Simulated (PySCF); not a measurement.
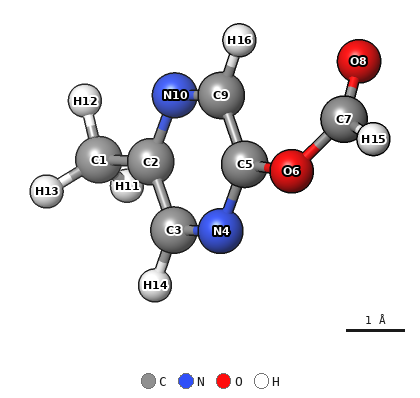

Figure 1. The input geometry (ball-and-stick view, seen at a tilt; atoms are numbered from 1 in the order of the input). Bond lengths as drawn: C–C 1.39 to 1.49 Å, C–H 1.08 to 1.10 Å, C–N 1.32 to 1.33 Å and C–O 1.19 to 1.38 Å.

NMR shielding calculation, with input and output: C6H6N2O2

- system: C6H6N2O2
- method: GIAO PBE0/pcSseg-1 NMR shielding, non-relativistic, gas phase (PySCF 2.14.0)

The geometry comes from this level: GFN2-xTB. Figures and captions count atoms from 1; the log counts them from 0 in places.

### Input file
```
{"job": {"kind": "nmr", "xc": "PBE0", "basis": "pcSseg-1"}, "charge": 0, "multiplicity": 1}
C     -2.931525     0.078672    -0.091380
C     -1.446918    -0.063094    -0.116133
C     -0.763033    -0.610882    -1.203696
N      0.551633    -0.714324    -1.217632
C      1.212748    -0.282145    -0.154123
O      2.578770    -0.461663    -0.250631
C      3.448920     0.308087     0.394021
O      3.223329     1.228967     1.117343
C      0.547992     0.250613     0.948727
N     -0.769256     0.353090     0.947628
H     -3.252143     0.779130    -0.860944
H     -3.243642     0.449396     0.880266
H     -3.407643    -0.879826    -0.288456
H     -1.276167    -0.976351    -2.082738
H      4.459542    -0.047923     0.132672
H      1.059796     0.597195     1.833666
```

The first line tells a small driver script what to run in PySCF; the rest is the geometry in Å.

Launch command:
```bash
OMP_NUM_THREADS=1 python <driver script> task.json out
```

### The program's output
```
coarse grid: 14536 points
cycle   1  E = -491.3511846190  dE =  2.107e+00  |g| = 9.054e-01  |ddm| = 3.882e+00
cycle   2  E = -490.9820239619  dE =  3.692e-01  |g| = 1.660e+00  |ddm| = 1.607e+00
cycle   3  E = -491.4943708629  dE = -5.123e-01  |g| = 2.882e-01  |ddm| = 1.140e+00
cycle   4  E = -491.5085600960  dE = -1.419e-02  |g| = 9.312e-02  |ddm| = 2.356e-01
cycle   5  E = -491.5099640214  dE = -1.404e-03  |g| = 2.177e-02  |ddm| = 6.262e-02
cycle   6  E = -491.5100522701  dE = -8.825e-05  |g| = 8.898e-03  |ddm| = 2.246e-02
cycle   7  E = -491.5100700854  dE = -1.782e-05  |g| = 3.447e-03  |ddm| = 1.097e-02
cycle   8  E = -491.5100726840  dE = -2.599e-06  |g| = 6.765e-04  |ddm| = 3.201e-03
final grid: 143880 points
cycle   9  E = -491.5860401517  dE = -3.185e-05  |g| = 1.254e-02  |ddm| = 3.214e-02
cycle  10  E = -491.5860062826  dE =  3.387e-05  |g| = 1.875e-02  |ddm| = 1.888e-02
cycle  11  E = -491.5860686729  dE = -6.239e-05  |g| = 1.990e-03  |ddm| = 1.116e-02
cycle  12  E = -491.5860694056  dE = -7.327e-07  |g| = 5.580e-04  |ddm| = 1.472e-03
cycle  13  E = -491.5860694578  dE = -5.217e-08  |g| = 1.615e-04  |ddm| = 4.484e-04
cycle  14  E = -491.5860694625  dE = -4.699e-09  |g| = 5.740e-05  |ddm| = 1.464e-04
cycle  15  E = -491.5860694632  dE = -6.672e-10  |g| = 2.016e-05  |ddm| = 6.251e-05
```

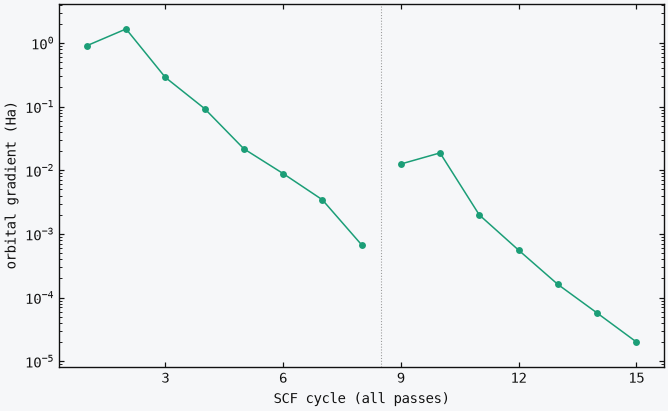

Figure 2. Convergence of the self-consistent field: orbital gradient against the SCF cycle. The dotted line marks the change from a coarse to the final integration grid. The first 8 cycles use a coarse grid, the final grid takes over at cycle 9, and the field converges after 15 cycles in all.

```
converged SCF energy = -491.5860694632

GIAO shielding tensors (ppm)
atom      isotropic    diamagn.    paramagn.     s11        s22        s33       span
  0 C      163.060     247.206     -84.146    143.526    155.947    189.706     46.180
  1 C       29.297     261.574    -232.278    -70.219      5.210    152.899    223.118
  2 C       38.670     253.595    -214.926    -60.288     38.406    137.890    198.178
  3 N      -83.454     332.523    -415.977   -379.741   -140.307    269.684    649.425
  4 C       27.788     258.109    -230.321    -71.459     52.134    102.689    174.148
  5 O       74.311     400.600    -326.290    -80.477    118.515    184.894    265.372
  6 C       24.218     241.146    -216.927    -86.074     73.693     85.037    171.111
  7 O     -113.459     403.115    -516.574   -412.883   -226.398    298.903    711.785
  8 C       43.905     256.513    -212.607    -37.942     25.363    144.295    182.238
  9 N     -117.746     333.305    -451.050   -443.026   -187.143    276.933    719.959
 10 H       28.893      28.164       0.729     25.076     27.434     34.170      9.094
 11 H       28.902      28.654       0.248     24.458     27.910     34.338      9.879
 12 H       28.928      28.041       0.887     24.820     27.871     34.093      9.274
 13 H       23.054      32.221      -9.167     18.595     22.904     27.665      9.070
 14 H       23.322      23.589      -0.267     18.600     23.843     27.524      8.923
 15 H       22.241      33.415     -11.174     16.976     21.989     27.759     10.783
```

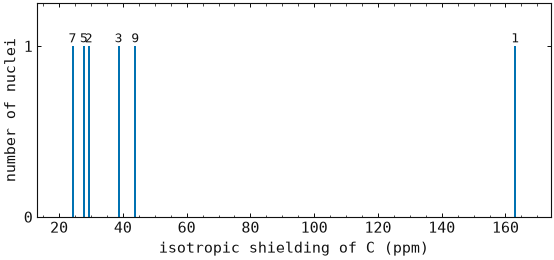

Figure 3. Isotropic shieldings of the carbon nuclei in this fixed geometry, labelled by atom number; shielding grows to the right, so chemical shift grows to the left. The least shielded is C7 (24.2 ppm), the most shielded C1 (163.1 ppm).

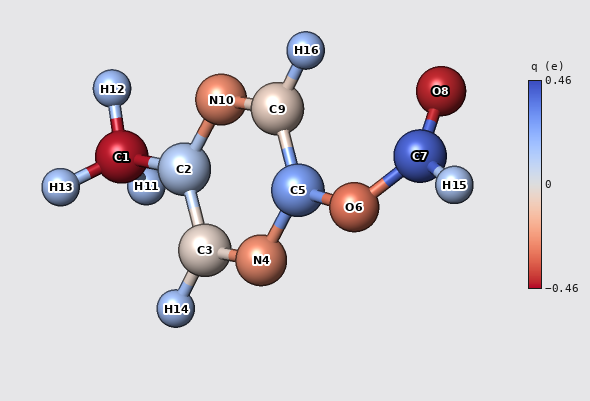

Figure 4. IAO charges, as the colour of each atom (ball-and-stick view, seen at a tilt; atoms are numbered from 1 in the order of the input). By element: C −0.44 to +0.40, N −0.25, O −0.43 to −0.29 and H +0.14 to +0.19 e.

### Results in brief

- outcome: converged
- total energy: −491.586069 hartree
- HOMO: −7.61 eV
- LUMO: −1.57 eV
- dipole moment: 1.96 D
- isotropic shielding, C: 24.2 to 163.1 ppm
- isotropic shielding, N: −117.7 to −83.5 ppm
- isotropic shielding, O: −113.5 to 74.3 ppm
- isotropic shielding, H: 22.2 to 28.9 ppm
- hardware: 1 CPU thread, shared host
- wall time: 29 s
- peak memory: 0.87 GiB

Hardware used: one thread of Arm Neoverse V1. The machine was shared with other jobs.
